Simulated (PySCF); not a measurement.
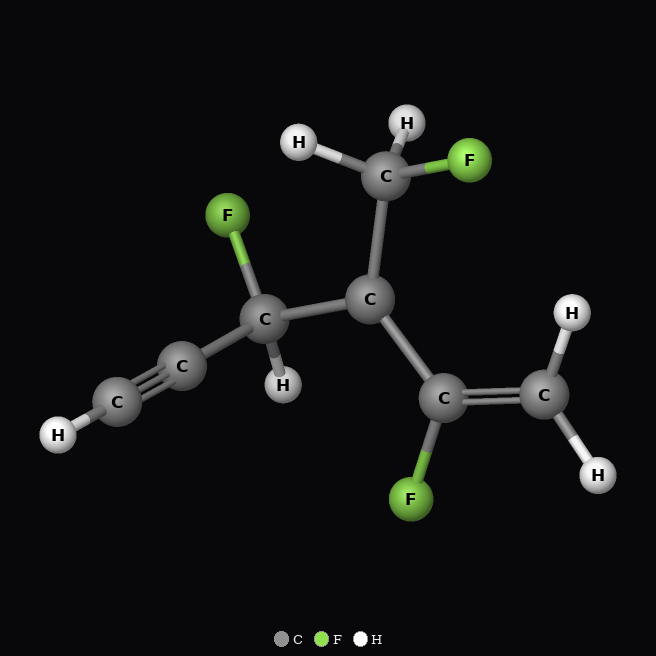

Charge +1, singlet. The computed structure is the end point of a PBE0-D3(BJ)/def2-SVP optimisation. No frequency run is at hand to confirm it as a minimum. Program: PySCF 2.14.0.

Compare HOMO energy (eV), HOMO–LUMO gap (eV) at these levels: B3LYP/pcJ-1; PBE/pcSseg-1; PBE0/def2-SVPD; PBE0/pcSseg-1.

| level | HOMO energy (eV) | HOMO–LUMO gap (eV) |
| --- | --- | --- |
| B3LYP/pcJ-1 | −12.87 | 3.35 |
| PBE/pcSseg-1 | −11.95 | 1.91 |
| PBE0/def2-SVPD | −13.10 | 3.75 |
| PBE0/pcSseg-1 | −13.10 | 3.72 |

Cost: 4 timed runs behind this (inputs of 16 atoms) took 31 s to 7.2 min of wall time each, on one thread (processor not recorded).
